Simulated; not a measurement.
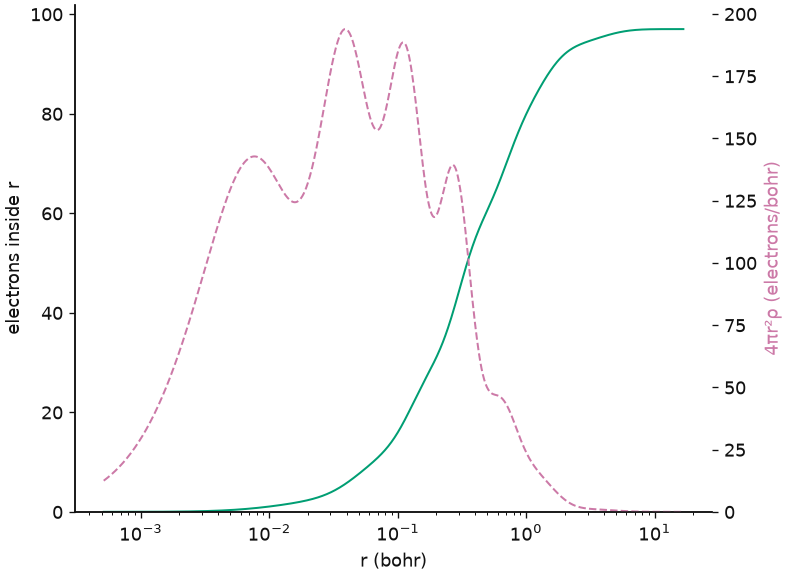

Atomic berkelium (Bk); electrons: [Rn] 5f8 7s2 7p1 (high spin). Level of theory: scalar-relativistic Kohn-Sham, r2SCAN, spin-polarised, spherical densities, finite nucleus. Computed with the in-house radial solver.

```
Z 97
configuration [Rn] 5f8 7s2 7p1
relativity scalar-relativistic
functional r2scan,r2scan
spin polarised
nucleus finite rms 5.8153 fm
c 137.035999084
```

Launched within a batch that task.json describes:
```bash
python run_ks.py task.json out
```

The plot shows the number of electrons inside radius r (solid) and the radial density 4πr²ρ (dashed).

### Describe it and give its main numbers.

The count levels off at 97 electrons. Half of them lie within 0.334 bohr, 90 % within 1.43 bohr and 99 % within 4.66 bohr. The radial density has minima at 0.0159, 0.0691 and 0.192 bohr, where the count stands at 1.8, 10.8 and 30.2; these part the shells that the density resolves.

Run time: the run behind this took 0.44 s of wall time on one thread of Arm Neoverse N1. The host was shared with other jobs.
